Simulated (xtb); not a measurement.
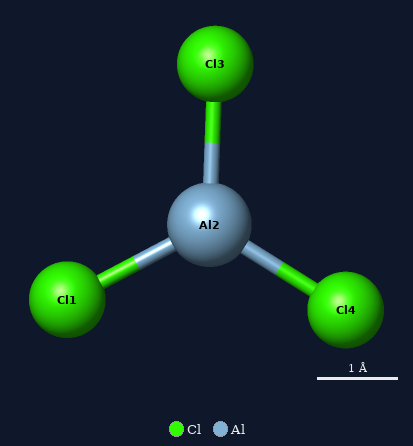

*The structure (ball-and-stick view, seen on its broad side; atoms are numbered from 1 in the order of the input). Sticks mark near contacts.*

# Run report: AlCl$_{3}$, frequency calculation

AlCl$_{3}$, computed with GFN2-xTB, GBSA solvent n-hexane (xtb 6.7.1).

The geometry was optimised with GFN2-xTB/GBSA(n-hexane).

Input file (geom.xyz)
```
4

Cl    -1.10567    -0.12238     1.68751
Al     0.01327    -0.01506    -0.00518
Cl     1.70538    -1.12706    -0.17564
Cl    -0.55748     1.20420    -1.52709
```

File detailed.inp
```
$gbsa
   gbsagrid=vtight
$end
```

Hardware: 1 thread of Intel Xeon (Sapphire Rapids), 16 GiB of memory available, shared host.

Run as:
```bash
xtb geom.xyz --input detailed.inp --gbsa n-hexane --gfn 2 --uhf 0 --hess -P 1 > xtb.out
```

Log
```
* xtb version 6.7.1
   ID    Z sym.   atoms
    1   17 Cl     1, 3, 4
    2   13 Al     2

           -------------------------------------------------
          |                Calculation Setup                |
           -------------------------------------------------

          program call               : xtb geom.xyz --input detailed.inp --gbsa n-hexane --gfn 2 --uhf 0 --hess -P 1
          coordinate file            : geom.xyz
          omp threads                :                     1

########################################################################
[WARNING] Please study the warnings concerning your input carefully
-1- readin_getIntValue: could not parse 'vtight'
########################################################################

           -------------------------------------------------
          |                 G F N 2 - x T B                 |
           -------------------------------------------------

      * Hamiltonian:
        H0-scaling (s, p, d)           1.850000    2.230000    2.230000
        zeta-weighting                 0.500000
      * Dispersion:
        s8                             2.700000
        a1                             0.520000
        a2                             5.000000
        s9                             5.000000
      * Repulsion:
        kExp                           1.500000    1.000000
        rExp                           1.000000
      * Coulomb:
        alpha                          2.000000
        third order                    shell-resolved
        anisotropic                    true
        a3                             3.000000
        a5                             4.000000
        cn-shift                       1.200000
        cn-exp                         4.000000
        max-rad                        5.000000

      * Solvation model:               GBSA
        Solvent                        n-hexane
        Parameter file                 internal GFN2-xTB/GBSA
        Dielectric constant                1.8800E+00
        Reference state                gsolv [1 M gas/solution]
        Free energy shift                  4.6913E-03 Eh       2.9438E+00 kcal/mol
        Temperature                        2.9815E+02 K
        Density                            6.6000E-01 kg/L
        Solvent mass                       8.6180E+01 g/mol
        Interaction kernel             Still
        Born radius scaling (c1)           1.3505E+00
        Born radii integrator          GBOBC
        Born offset                        0.0000E+00 a0       0.0000E+00 AA
        H-bond correction              false
        Ion screening                  false
        Surface tension                    1.0000E-05 Eh       1.5569E+01 dyn/cm
        Grid points                               230 per atom

          ...................................................
          :                      SETUP                      :
          :.................................................:
          :  # basis functions                  40          :
          :  # atomic orbitals                  36          :
          :  # shells                           12          :
          :  # electrons                        24          :
          :  max. iterations                   250          :
          :  Hamiltonian                  GFN2-xTB          :
          :  restarted?                      false          :
          :  GBSA solvation                   true          :
          :  PC potential                    false          :
          :  electronic temp.          300.0000000     K    :
          :  accuracy                    1.0000000          :
          :  -> integral cutoff          0.2500000E+02      :
          :  -> integral neglect         0.1000000E-07      :
          :  -> SCF convergence          0.1000000E-05 Eh   :
          :  -> wf. convergence          0.1000000E-03 e    :
          :  Broyden damping             0.4000000          :
          :  net charge                          0          :
          :  unpaired electrons                  0          :
          ...................................................

 iter      E             dE          RMSdq      gap      omega  full diag
   1    -14.9142740 -0.149143E+02  0.175E+01    5.43       0.0  T
   2    -14.9567990 -0.425250E-01  0.968E+00    4.73       1.0  T
   3    -14.9639849 -0.718597E-02  0.229E+00    4.39       1.0  T
   4    -14.9660521 -0.206721E-02  0.945E-01    4.66       1.0  T
   5    -14.9641894  0.186271E-02  0.993E-01    4.36       1.0  T
   6    -14.9663977 -0.220826E-02  0.459E-01    4.64       1.0  T
   7    -14.9665325 -0.134789E-03  0.227E-01    4.62       1.0  T
   8    -14.9666707 -0.138229E-03  0.214E-02    4.57       2.3  T
   9    -14.9666713 -0.588525E-06  0.314E-02    4.57       1.6  T
  10    -14.9666710  0.280132E-06  0.172E-02    4.57       2.9  T
  11    -14.9666714 -0.420951E-06  0.102E-02    4.57       4.9  T
  12    -14.9666716 -0.182661E-06  0.555E-05    4.57     900.4  T
  13    -14.9666716 -0.967049E-11  0.250E-05    4.57    1997.2  T

   *** convergence criteria satisfied after 13 iterations ***

         #    Occupation            Energy/Eh            Energy/eV
      -------------------------------------------------------------
         1        2.0000           -1.0631389             -28.9295
       ...           ...                  ...                  ...
         6        2.0000           -0.4722620             -12.8509
         7        2.0000           -0.4653475             -12.6627
         8        2.0000           -0.4652949             -12.6613
         9        2.0000           -0.4570080             -12.4358
        10        2.0000           -0.4538876             -12.3509
        11        2.0000           -0.4538461             -12.3498
        12        2.0000           -0.4434741             -12.0675 (HOMO)
        13                         -0.2755076              -7.4969 (LUMO)
        14                         -0.1715637              -4.6685
        15                         -0.0711063              -1.9349
        16                         -0.0708983              -1.9292
        17                         -0.0558052              -1.5185
       ...                                ...                  ...
        36                          1.2215725              33.2407
      -------------------------------------------------------------
                  HL-Gap            0.1679665 Eh            4.5706 eV
             Fermi-level           -0.3594909 Eh           -9.7822 eV

 SCC (total)                   0 d,  0 h,  0 min,  0.010 sec
 SCC setup                      ...        0 min,  0.000 sec (  2.260%)
 Dispersion                     ...        0 min,  0.000 sec (  0.180%)
 classical contributions        ...        0 min,  0.000 sec (  0.168%)
 integral evaluation            ...        0 min,  0.002 sec ( 15.166%)
 iterations                     ...        0 min,  0.006 sec ( 55.424%)
 molecular gradient             ...        0 min,  0.003 sec ( 25.603%)
 printout                       ...        0 min,  0.000 sec (  1.030%)

         :::::::::::::::::::::::::::::::::::::::::::::::::::::
         ::                     SUMMARY                     ::
         :::::::::::::::::::::::::::::::::::::::::::::::::::::
         :: total energy             -14.931836671441 Eh    ::
         :: total w/o Gsasa/hb       -14.926340077701 Eh    ::
         :: gradient norm              0.000056208324 Eh/a0 ::
         :: HOMO-LUMO gap              4.570599769426 eV    ::
         ::.................................................::
         :: SCC energy               -14.966670482785 Eh    ::
         :: -> isotropic ES            0.044276716556 Eh    ::
         :: -> anisotropic ES          0.001602459487 Eh    ::
         :: -> anisotropic XC         -0.003800946304 Eh    ::
         :: -> dispersion             -0.003540333017 Eh    ::
         :: -> Gsolv                  -0.005859920236 Eh    ::
         ::    -> Gelec               -0.000363326496 Eh    ::
         ::    -> Gsasa               -0.010187882208 Eh    ::
         ::    -> Ghb                  0.000000000000 Eh    ::
         ::    -> Gshift               0.004691288468 Eh    ::
         :: repulsion energy           0.034833811344 Eh    ::
         :: add. restraining           0.000000000000 Eh    ::
         :: total charge               0.000000000000 e     ::
         :::::::::::::::::::::::::::::::::::::::::::::::::::::

           -------------------------------------------------
          |                Numerical Hessian                |
           -------------------------------------------------
step length          :   0.00500
SCC accuracy         :   0.30000
Hessian scale factor :   1.00000
frozen atoms in %    :   0.00000    0
RMS gradient         :   0.00006
estimated CPU  time      0.00 min

writing file <hessian>.

 projected vibrational frequencies (cm⁻¹)
eigval :       -0.00    -0.00    -0.00     0.00     0.00     0.00
eigval :      112.30   113.89   215.00   382.33   599.22   600.12
           -------------------------------------------------
          |                Property Printout                |
           -------------------------------------------------

    * Orbital Energies and Occupations

         #    Occupation            Energy/Eh            Energy/eV
      -------------------------------------------------------------
         1        2.0000           -1.0631389             -28.9295
         2        2.0000           -1.0631260             -28.9291
         3        2.0000           -1.0619360             -28.8967
         4        2.0000           -0.5437313             -14.7957
         5        2.0000           -0.4722772             -12.8513
         6        2.0000           -0.4722620             -12.8509
         7        2.0000           -0.4653475             -12.6627
         8        2.0000           -0.4652949             -12.6613
         9        2.0000           -0.4570080             -12.4358
        10        2.0000           -0.4538876             -12.3509
        11        2.0000           -0.4538461             -12.3498
        12        2.0000           -0.4434741             -12.0675 (HOMO)
        13                         -0.2755077              -7.4969 (LUMO)
        14                         -0.1715637              -4.6685
        15                         -0.0711063              -1.9349
        16                         -0.0708983              -1.9292
        17                         -0.0558052              -1.5185
        18                         -0.0557067              -1.5159
        19                         -0.0025888              -0.0704
        20                          0.0014063               0.0383
        21                          0.0014315               0.0390
        22                          0.0051090               0.1390
        23                          0.0052421               0.1426
       ...                                ...                  ...
        36                          1.2215725              33.2407
      -------------------------------------------------------------
                  HL-Gap            0.1679664 Eh            4.5706 eV
             Fermi-level           -0.3594909 Eh           -9.7822 eV

     #   Z          covCN         q      C6AA      α(0)
     1  17 Cl       0.769    -0.122   102.775    15.508
     2  13 Al       2.307     0.365   108.896    22.394
     3  17 Cl       0.769    -0.122   102.785    15.508
     4  17 Cl       0.769    -0.122   102.775    15.508

 Mol. C6AA /au·bohr⁶  :       1632.426168
 Mol. C8AA /au·bohr⁸  :      86879.691876
 Mol. α(0) /au        :         68.918108

Wiberg/Mayer (AO) data.
largest (>0.10) Wiberg bond orders for each atom

 ---------------------------------------------------------------------------
     #   Z sym  total        # sym  WBO       # sym  WBO       # sym  WBO
 ---------------------------------------------------------------------------
Refinement of some symmetry elements was terminated before convergence was reached.
Some symmetry elements may remain unidentified.
Molecule has the following symmetry elements: (C3) 3*(C2) (S3) 4*(sigma)
It seems to be the D3h point group
     1  17 Cl   1.492 --     2 Al   1.337
     2  13 Al   4.010 --     4 Cl   1.337     1 Cl   1.337     3 Cl   1.336
     3  17 Cl   1.492 --     2 Al   1.336
     4  17 Cl   1.492 --     2 Al   1.337
 ---------------------------------------------------------------------------

Topologies differ in total number of bonds
Writing topology from bond orders to xtbtopo.mol

molecular dipole:
                 x           y           z       tot (Debye)
 q only:       -0.002       0.001       0.000
   full:       -0.001       0.001       0.000       0.004
molecular quadrupole (traceless):
                xx          xy          yy          xz          yz          zz
 q only:       -0.206       1.605       0.909       0.857       1.204      -0.703
  q+dip:       -0.098       0.740       0.416       0.393       0.551      -0.318
   full:       -0.307       2.385       1.350       1.273       1.789      -1.043

           -------------------------------------------------
          |               Frequency Printout                |
           -------------------------------------------------
 projected vibrational frequencies (cm⁻¹)
eigval :       -0.00    -0.00    -0.00     0.00     0.00     0.00
eigval :      112.30   113.89   215.00   382.33   599.22   600.12
 reduced masses (amu)
   1: 33.85   2: 35.04   3: 34.71   4: 34.86   5: 34.29   6: 34.83   7: 34.24   8: 34.24
   9: 28.70  10: 35.45  11: 29.91  12: 29.90
 IR intensities (km·mol⁻¹)
   1:  0.00   2:  0.00   3:  0.00   4:  0.00   5:  0.00   6:  0.00   7: 12.00   8: 11.73
   9:  4.45  10:  0.00  11:115.45  12:115.90
 Raman intensities (Ä⁴*amu⁻¹)
   1:  0.00   2:  0.00   3:  0.00   4:  0.00   5:  0.00   6:  0.00   7:  0.00   8:  0.00
   9:  0.00  10:  0.00  11:  0.00  12:  0.00
 output can be read by thermo (or use thermo option).
 writing <g98.out> molden fake output.
 recommended (thermochemical) frequency scaling factor: 1.0
           -------------------------------------------------
          |             Thermodynamic Functions             |
           -------------------------------------------------

d3h symmetry found (for desy threshold:  0.10E+00) used in thermo

          ...................................................
          :                      SETUP                      :
          :.................................................:
          :  # frequencies                           6      :
          :  # imaginary freq.                       0      :
          :  linear?                             false      :
          :  only rotor calc.                    false      :
          :  symmetry                              d3h      :
          :  rotational number                       6      :
          :  scaling factor                  1.0000000      :
          :  rotor cutoff                   50.0000000 cm⁻¹ :
          :  imag. cutoff                  -20.0000000 cm⁻¹ :
          :.................................................:

    mode    ω/cm⁻¹     T·S(HO)/kcal·mol⁻¹    T·S(FR)/kcal·mol⁻¹   T·S(vib)
   ------------------------------------------------------------------------
       1    112.30    -0.96268 ( 96.22%)    -0.81671 (  3.78%)    -0.95716
       2    113.89    -0.95453 ( 96.42%)    -0.81253 (  3.58%)    -0.94945
       3    215.00    -0.59655 ( 99.71%)    -0.62437 (  0.29%)    -0.59663
   ------------------------------------------------------------------------

   temp. (K)  partition function   enthalpy   heat capacity  entropy
                                   cal/mol     cal/K/mol   cal/K/mol   J/K/mol
 298.15  VIB   11.7                 1634.426      9.196     10.327
         ROT  0.586E+05              888.752      2.981     24.797
         INT  0.683E+06             2523.178     12.177     35.124
         TR   0.149E+28             1481.254      4.968     40.557
         TOT                        4004.4323    17.1454    75.6813   316.6507

       T/K    H(0)-H(T)+PV         H(T)/Eh          T*S/Eh         G(T)/Eh
   ------------------------------------------------------------------------
    298.15    0.638147E-02    0.109899E-01    0.359586E-01   -0.249688E-01
   ------------------------------------------------------------------------

         :::::::::::::::::::::::::::::::::::::::::::::::::::::
         ::                  THERMODYNAMIC                  ::
         :::::::::::::::::::::::::::::::::::::::::::::::::::::
         :: total free energy         -14.956805458499 Eh   ::
         ::.................................................::
         :: total energy              -14.931836670846 Eh   ::
         :: zero point energy           0.004608390554 Eh   ::
         :: G(RRHO) w/o ZPVE           -0.029577178207 Eh   ::
         :: G(RRHO) contrib.           -0.024968787653 Eh   ::
         :::::::::::::::::::::::::::::::::::::::::::::::::::::

           -------------------------------------------------
          | TOTAL ENERGY              -14.931836670846 Eh   |
          | TOTAL ENTHALPY            -14.920846811214 Eh   |
          | TOTAL FREE ENERGY         -14.956805458499 Eh   |
          | GRADIENT NORM               0.000056224853 Eh/α |
          | HOMO-LUMO GAP               4.570597327889 eV   |
           -------------------------------------------------

------------------------------------------------------------------------
------------------------------------------------------------------------
 total:
 *  cpu-time:     0 d,  0 h,  0 min,  0.206 sec
 * ratio c/w:     1.000 speedup
 SCF:
 *  cpu-time:     0 d,  0 h,  0 min,  0.010 sec
 * ratio c/w:     1.000 speedup
 analytical hessian:
 *  cpu-time:     0 d,  0 h,  0 min,  0.182 sec
 * ratio c/w:     1.000 speedup
```

File vibspectrum
```
$vibrational spectrum
#  mode     symmetry     wave number   IR intensity    selection rules
#                         cm**(-1)      (km*mol⁻¹)        IR
     1                      -0.00         0.00000          -
     2                      -0.00         0.00000          -
     3                      -0.00         0.00000          -
     4                       0.00         0.00000          -
     5                       0.00         0.00000          -
     6                       0.00         0.00000          -
     7        a            112.30        11.99694         YES
     8        a            113.89        11.73083         YES
     9        a            215.00         4.44945         YES
    10        a            382.33         0.00040         NO
    11        a            599.22       115.44969         YES
    12        a            600.12       115.90262         YES
$end
```

Standard error
```
normal termination of xtb
```

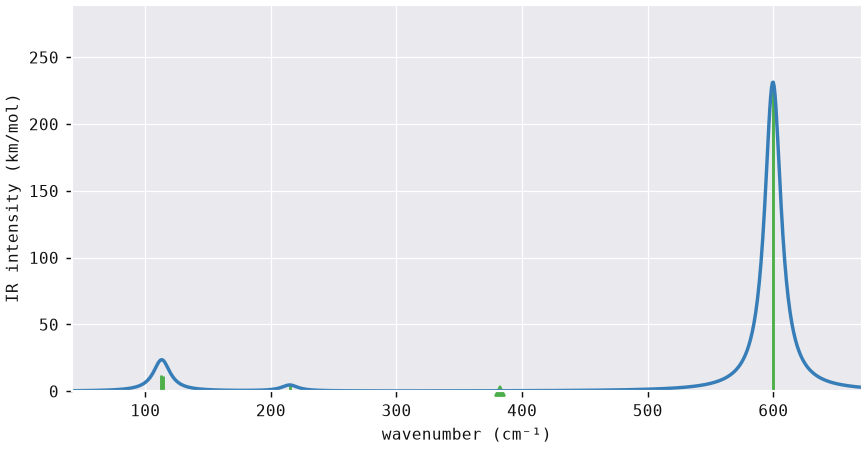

*Harmonic infrared spectrum, unscaled: sticks (degenerate modes added up, dark ones marked on the axis) with a Lorentzian envelope of 16 cm⁻¹ full width, scaled to the tallest stick.*

6 modes from 112 to 600 cm⁻¹, none imaginary. The strongest line is at 600 cm⁻¹ (231 km/mol). All modes, in cm⁻¹ (km/mol): 112 (12.0), 114 (11.7), 215 (4.4), 382 (0.0), 599 (115), 600 (116).

Summary

```tsv
quantity	value
outcome	converged
electrons treated	24
total energy	−14.931837 hartree
dispersion energy	−0.003540 hartree
solvation energy	−0.005860 hartree
basis functions	40
HOMO	−12.07 eV
LUMO	−7.50 eV
zero-point energy	0.004608 hartree
dipole moment	0.00 D
wavenumbers, lowest and highest	112 and 600 cm⁻¹
peak memory	0.067 GiB
```

Remarks

Settings chosen away from the usual ones: method = gfn2-xtb; task = frequencies; x = {"surface_grid": "vtight"}; geo = {"prev": 1}; partner = base; sm = GBSA; solvent = n-hexane. Notes on the run: -1- readin_getIntValue: could not parse 'vtight'.
